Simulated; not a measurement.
# Er3RuC: what a guessed cell relaxes into

Aim: relax a trial structure of Er3RuC and see where it ends.

Method: DFT PBE, scalar-relativistic, plane waves, PAW; 4f electrons in the core of a trivalent norm-conserving potential.

### Step 1. Starting point

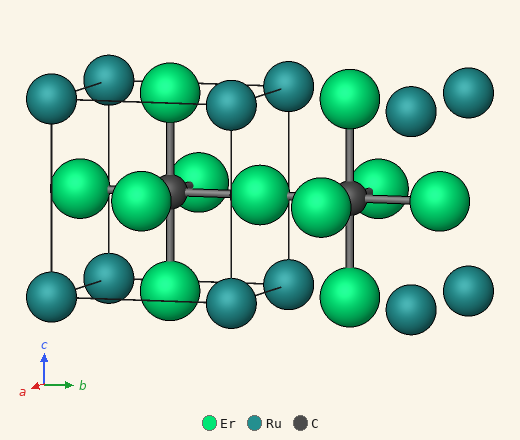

The starting structure, seen slightly off an axis (erbium green, ruthenium teal, carbon dark grey). 1×2×1 cells are drawn. Atoms on the faces are drawn again on the opposite ones.

As a file:

```xyz
5
Lattice="4.3101 0.0000 0.0000 0.0000 4.4491 0.0000 0.0000 0.0000 4.6838" Properties=species:S:1:pos:R:3 pbc="T T T"
Er    0.0000    2.2245    2.3419
Er    2.1550    2.2245    0.0000
Er    2.1550    0.0000    2.3419
Ru    0.0000    0.0000    0.0000
C     2.1550    2.2245    2.3419
```

The cell is invented: species swapped into a database cell of TiPbO3 (Pmmm, No. 47), with C on the Ti sites, Ru on the Pb sites and Er on the O sites. Its size is a rough estimate.

### Step 2. The guess as it stands, on a coarse mesh

Contents of input.yaml:

```yaml
crystal:
  lattice:
    - [4.31005045, 0.0, 0.0]
    - [0.0, 4.44908433, 0.0]
    - [0.0, 0.0, 4.68377349]
  atoms:
    - { symbol: Er, position: [0.0, 0.5, 0.5] }
    - { symbol: Er, position: [0.5, 0.5, 0.0] }
    - { symbol: Er, position: [0.5, 0.0, 0.5] }
    - { symbol: Ru, position: [0.0, 0.0, 0.0] }
    - { symbol: C, position: [0.5, 0.5, 0.5] }
basis:
  ecutwfc: 770
kpoints:
  mp_grid: { grid: [4, 4, 4] }
hamiltonian:
  xc: pbe
  pseudopotentials:
    kind: paw
    paw: { Er: "pseudopotentials/pbe/nc/lanthanide_3plus/Er.nc.paw" }
scf:
  occupations: { method: gaussian, width: 0.1 }
  lower_state_search: "off"
output:
  forces: true
  stress: true
  eigenvalues: true
```

Started as:

```bash
> dft run input.yaml --threads 1 --pin off --max-ram 2560MiB --backend cpu --events-out ev --progress --plain --runs-dir out
```

Output (excerpt; [...] marks lines left out):

```text
[...]
SCF converged after 12 iterations
Free energy (F): -9814.397935 eV
[...]
E sigma→0 (E₀):  -9814.394842 eV
Entropy (-TS):   -0.006186 eV (-1.237 meV/atom)
Fermi energy:    14.550848 eV
[...]
--- Forces (eV/Å), atoms counted from 1 ---
  atom   1  Er     0.00000000     0.00000000     0.00000000
  atom   2  Er     0.00000000     0.00000000     0.00000000
  atom   3  Er    -0.00000000     0.00000000     0.00000000
  atom   4  Ru     0.00000000     0.00000000     0.00000000
  atom   5  C      0.00000000     0.00000000     0.00000000
[...]
--- Stress (GPa, compression-positive) ---
       25.037213       0.000000       0.000000
        0.000000      19.340318       0.000000
        0.000000       0.000000      11.472635
  P = ⅓ Tr σ = 18.6167 GPa (186.167 kbar)
--- Band table (eV; the first three rows and the last of 27) ---
[...]
```

Wall time 6.5 s (1 thread of Intel Xeon 6975P-C (Granite Rapids), shared host); peak memory 0.49 GiB.

From the probe: pressure 18.6 GPa, largest force 0.00 eV/Å, gap on this mesh none (metal). A guess like this is first relaxed loosely on the coarse mesh.

(Part 1 of 3 ends here.)
